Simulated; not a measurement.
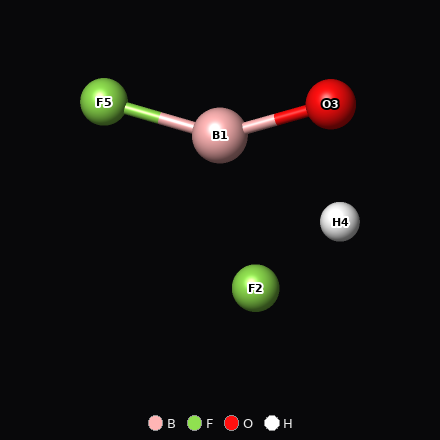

The system is the reacting system BF2HO (fragments BF₂HO where the first distance is long, BFO + FH where the second is long); the picture shows the reference structure. The first coordinate is: distance F2–H4 (bond that forms); the second: distance B1–F2 (bond that breaks). Relaxed at each point: all other coordinates. The grid has 12 × 12 points. Points are written as (first, second). Energies: eV, counted from the lowest grid point. The reference is spin-restricted, so regions where a bond is pulled apart into radicals lie too high. Level of theory: RKS r2SCAN-D4/def2-SVP.

Its coordinates:

```xyz
5

B    -0.0404    0.2556    0.4106
F     0.5532   -1.0675   -0.4416
O    -0.6711    0.7734   -0.5756
H    -0.1344   -0.2835   -1.0503
F     0.2928    0.3219    1.6569
```

Range: distance F2–H4 (bond that forms) from 0.819 to 2.319 Å; distance B1–F2 (bond that breaks) from 1.296 to 2.796 Å.

What landscape does the calculation give?

Answer. The lowest grid point is at (2.319 Å, 1.296 Å). It lies at the edge of the scanned range, so the true minimum may lie outside. Some other grid points that lie below all their computed neighbours, which need not make them true minima: (0.894 Å, 2.463 Å) (2.57 eV higher). The highest grid point, (2.319 Å, 2.796 Å), lies 5.77 eV above the lowest. On the interpolated surface the lowest path from the side where the first distance is long, about (2.32 Å, 1.34 Å), to the well on the other side, about (0.94 Å, 2.40 Å), has its top at about (1.06 Å, 1.74 Å), about 2.7 eV above the start and 0.19 eV above the end.

```tsv
second ↓, first →	0.819	0.894	0.997	1.115	1.243	1.379	1.522	1.672	1.826	1.986	2.151	2.319
2.796	3.03	2.59	2.62	3.04	3.62	4.18	4.67	5.05	5.34	5.53	5.67	5.77
2.628	3.01	2.57	2.60	3.01	3.56	4.08	4.50	4.81	5.03	5.18	5.29	5.36
2.463	3.01	2.57	2.59	2.98	3.49	3.94	4.27	4.50	4.65	4.76	4.83	4.89
2.303	3.01	2.57	2.58	2.95	3.39	3.74	3.97	4.11	4.20	4.26	4.30	4.33
2.149	3.04	2.59	2.59	2.91	3.25	3.48	3.59	3.65	3.68	3.69	3.70	3.71
1.999	3.10	2.64	2.62	2.85	3.05	3.14	3.14	3.12	3.08	3.05	3.03	3.01
1.856	3.19	2.72	2.65	2.77	2.81	2.74	2.64	2.53	2.44	2.37	2.31	2.27
1.720	3.33	2.84	2.72	2.67	2.53	2.32	2.11	1.93	1.78	1.67	1.58	1.53
1.592	3.56	3.04	2.82	2.60	2.28	1.93	1.62	1.36	1.16	1.01	0.91	0.84
1.474	3.91	3.37	3.02	2.61	2.12	1.65	1.24	0.92	0.68	0.49	0.37	0.30
1.371	4.44	3.86	3.37	2.79	2.15	1.57	1.09	0.71	0.43	0.22	0.08	0.01
1.296	5.05	4.44	3.83	3.12	2.38	1.71	1.17	0.75	0.44	0.22	0.07	0.00
```

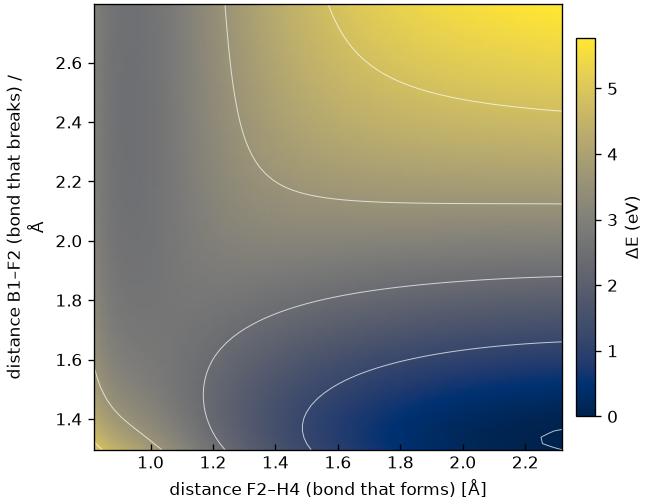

The picture shows a smooth colour map with a few white contour lines. Between grid points the surface is interpolated.

The whole map (144 points run) took 32 min on 1 thread of Arm Neoverse N1, with other jobs on the host.
